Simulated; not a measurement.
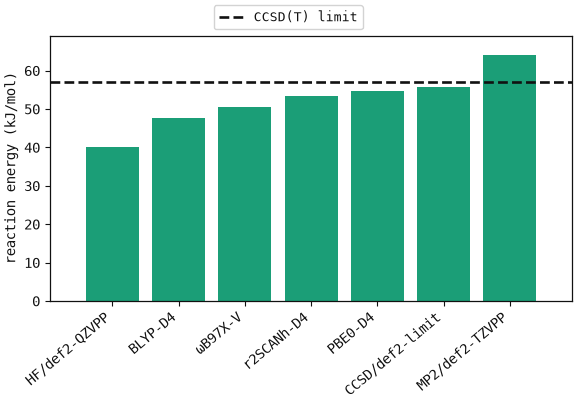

Electronic reaction energy of C₃H₈OSn (C[CH](C)[Sn][OH]) [singlet] + CH₄F₂O₂Sn (C[O][Sn]([OH])([F])[F]) → C₂H₆F₂O₂Sn (C[O][Sn]([F])([F])[O]C) + C₂H₆OSn (C[CH2][Sn][OH]) [singlet] (SMILES in brackets) at several levels (functionals in def2-TZVPP unless a basis is named), isolated molecules at PBE0-D4 triple-zeta geometries, minima by their frequencies, no zero-point or thermal terms. The line is frozen-core CCSD(T) at the basis limit (MP2 extrapolated from triple and quadruple zeta, plus CCSD(T) less MP2 in a smaller set). The distance of MP2/def2-TZVPP to the limit includes basis error. Core potentials past Kr.

**Which level comes closest to the line (CCSD(T) limit), and which misses most?**

Closest CCSD/def2-limit (55.7 kJ/mol), against 57.0 kJ/mol; farthest HF/def2-QZVPP (40.0 kJ/mol).

**Give the values.**

| level | kJ/mol | less CCSD(T) limit |
| --- | --- | --- |
| HF/def2-QZVPP | 40.0 | −17.0 |
| BLYP-D4 | 47.8 | −9.2 |
| ωB97X-V | 50.5 | −6.5 |
| r2SCANh-D4 | 53.3 | −3.6 |
| PBE0-D4 | 54.8 | −2.1 |
| CCSD/def2-limit | 55.7 | −1.3 |
| MP2/def2-TZVPP | 64.0 | 7.1 |
| CCSD(T) limit | 57.0 | 0.0 |

Known limits of this run: outer-core shells are correlated without core-valence functions, which makes the correlated values less sure; spin-orbit coupling is left out, and with Sn it can shift these values; one conformer of each flexible molecule.
